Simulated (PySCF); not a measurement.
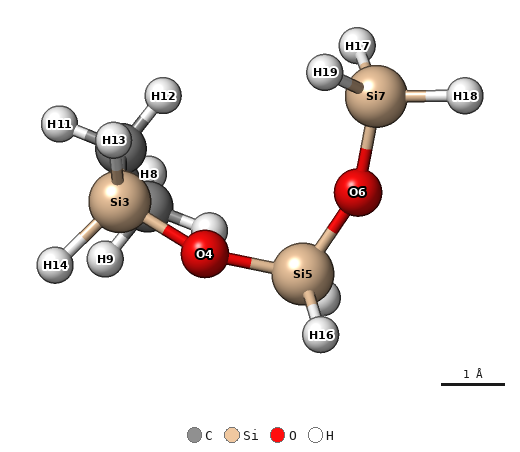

*The input geometry (ball-and-stick view, seen at a tilt; atoms are numbered from 1 in the order of the input).*

Bond lengths as drawn: C–C 1.53 Å, C–H 1.09 Å, C–Si 1.90 Å, H–Si 1.45 to 1.47 Å and O–Si 1.61 to 1.62 Å.

NMR shielding calculation of C$_{2}$H$_{12}$O$_{2}$Si$_{3}$

C$_{2}$H$_{12}$O$_{2}$Si$_{3}$, SMILES CC[SiH2]O[SiH2]O[SiH3], computed with GIAO PBE0/pcSseg-1 NMR shielding, non-relativistic, gas phase (PySCF 2.14.0).

The geometry comes from this level: GFN2-xTB, NEB image 2 of 0 to 8. It belongs to a series of runs on one base structure; here: NEB image 2 of 0 to 8. Figures and captions count atoms from 1; the log counts them from 0 in places.

**Input**
```
{"job": {"kind": "nmr", "xc": "PBE0", "basis": "pcSseg-1", "pop": false}, "charge": 0, "multiplicity": 1}
C     -2.080400     0.709400    -1.294100
C     -2.001200     0.433700     0.205700
Si    -1.190900    -1.240000     0.616000
O      0.178200    -1.426800    -0.237900
Si     1.540800    -0.966400    -0.971200
O      2.389000     0.043000    -0.039800
Si     2.727400     0.939500     1.264600
H     -2.534400     1.680900    -1.489600
H     -2.674600    -0.051600    -1.795900
H     -1.085300     0.704100    -1.731400
H     -3.006400     0.469800     0.628000
H     -1.439400     1.242000     0.680100
H     -0.849600    -1.320800     2.038400
H     -2.018400    -2.365800     0.177800
H      1.216900    -0.212500    -2.176000
H      2.326500    -2.177700    -1.139200
H      1.869500     2.125400     1.238500
H      4.138300     1.277400     1.091600
H      2.484200     0.145700     2.468600
```

The first line tells a small driver script what to run in PySCF; the rest is the geometry in Å.

Run as:
```bash
OMP_NUM_THREADS=1 python <driver script> task.json out
```

**Log**
```
coarse grid: 16656 points
cycle   1  E = -1101.5668965144  dE =  6.045e-01  |g| = 1.058e+00  |ddm| = 3.878e+00
cycle   2  E = -1101.2655099868  dE =  3.014e-01  |g| = 1.640e+00  |ddm| = 2.056e+00
cycle   3  E = -1101.7631383624  dE = -4.976e-01  |g| = 1.045e-01  |ddm| = 1.454e+00
cycle   4  E = -1101.7648823886  dE = -1.744e-03  |g| = 5.218e-02  |ddm| = 1.301e-01
cycle   5  E = -1101.7655489185  dE = -6.665e-04  |g| = 8.772e-03  |ddm| = 4.689e-02
cycle   6  E = -1101.7655660418  dE = -1.712e-05  |g| = 1.631e-03  |ddm| = 9.927e-03
cycle   7  E = -1101.7655664149  dE = -3.731e-07  |g| = 9.909e-04  |ddm| = 1.801e-03
final grid: 145080 points
cycle   8  E = -1101.8258790048  dE = -1.803e-05  |g| = 1.072e-02  |ddm| = 1.872e-02
cycle   9  E = -1101.8258558632  dE =  2.314e-05  |g| = 1.548e-02  |ddm| = 1.738e-02
cycle  10  E = -1101.8259006120  dE = -4.475e-05  |g| = 9.577e-04  |ddm| = 1.071e-02
cycle  11  E = -1101.8259007967  dE = -1.848e-07  |g| = 1.864e-04  |ddm| = 8.398e-04
cycle  12  E = -1101.8259008050  dE = -8.225e-09  |g| = 3.596e-05  |ddm| = 1.818e-04
cycle  13  E = -1101.8259008052  dE = -2.201e-10  |g| = 1.431e-05  |ddm| = 3.851e-05
```

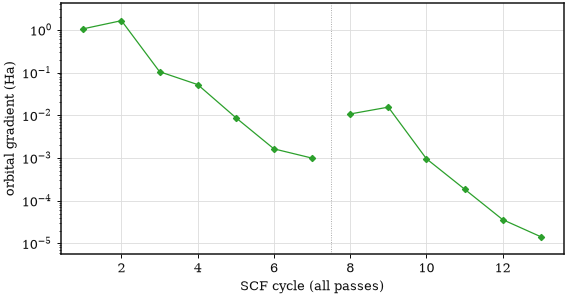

*Convergence of the self-consistent field: orbital gradient against the SCF cycle. The dotted line marks the change from a coarse to the final integration grid.*

The first 7 cycles use a coarse grid, the final grid takes over at cycle 8, and the field converges after 13 cycles in all.

```
converged SCF energy = -1101.8259008052

GIAO shielding tensors (ppm)
atom      isotropic    diamagn.    paramagn.     s11        s22        s33       span
  0 C      176.646     248.945     -72.299    170.640    173.478    185.819     15.179
  1 C      174.236     256.080     -81.843    163.988    177.803    180.919     16.931
  2 Si     369.941     881.291    -511.350    322.235    374.067    413.521     91.286
  3 O      277.389     401.690    -124.301    233.641    263.339    335.185    101.544
  4 Si     397.684     881.184    -483.500    392.889    397.694    402.469      9.580
  5 O      293.747     401.079    -107.332    237.091    278.882    365.268    128.177
  6 Si     394.453     880.106    -485.653    360.328    361.226    461.804    101.477
  7 H       30.211      29.687       0.525     25.315     27.629     37.689     12.374
  8 H       30.627      30.186       0.441     26.600     28.176     37.106     10.505
  9 H       30.443      33.827      -3.384     25.056     30.353     35.921     10.865
 10 H       31.183      30.833       0.350     26.326     29.087     38.136     11.810
 11 H       30.526      35.611      -5.086     27.196     28.246     36.136      8.940
 12 H       26.401      31.061      -4.660     22.890     25.087     31.226      8.336
 13 H       26.610      29.730      -3.120     22.739     25.051     32.040      9.300
 14 H       26.630      31.427      -4.798     23.033     25.451     31.406      8.373
 15 H       26.812      28.749      -1.936     22.874     24.687     32.875     10.001
 16 H       26.508      31.468      -4.960     23.016     25.736     30.772      7.756
 17 H       26.528      27.967      -1.440     22.899     24.722     31.962      9.063
 18 H       26.464      30.325      -3.860     23.246     25.210     30.937      7.691
```

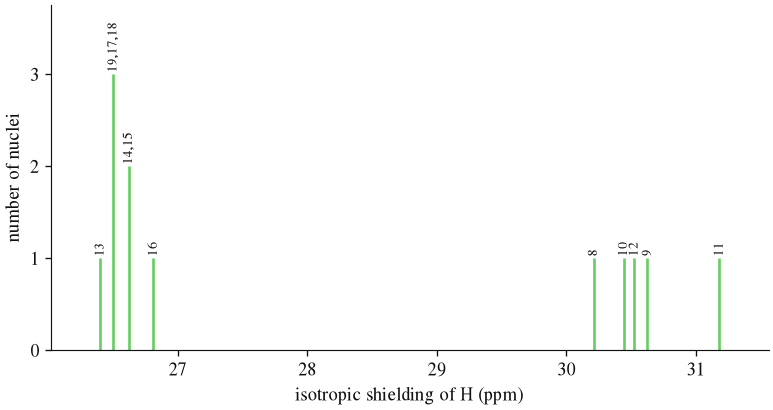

*Isotropic shieldings of the hydrogen nuclei in this fixed geometry, labelled by atom number; shielding grows to the right, so chemical shift grows to the left.*

The least shielded is H13 (26.4 ppm), the most shielded H11 (31.2 ppm).

**Summary**

| quantity | value |
| --- | --- |
| outcome | converged |
| total energy | −1101.825901 hartree |
| HOMO | −8.08 eV |
| LUMO | 0.22 eV |
| dipole moment | 1.18 D |
| isotropic shielding, C | 174.2 to 176.6 ppm |
| isotropic shielding, Si | 369.9 to 397.7 ppm |
| isotropic shielding, O | 277.4 to 293.7 ppm |
| isotropic shielding, H | 26.4 to 31.2 ppm |
| hardware | 1 CPU thread, shared host |
| wall time | 57 s |
| peak memory | 0.95 GiB |

Hardware used: one thread of AMD EPYC. The machine was shared with other jobs.
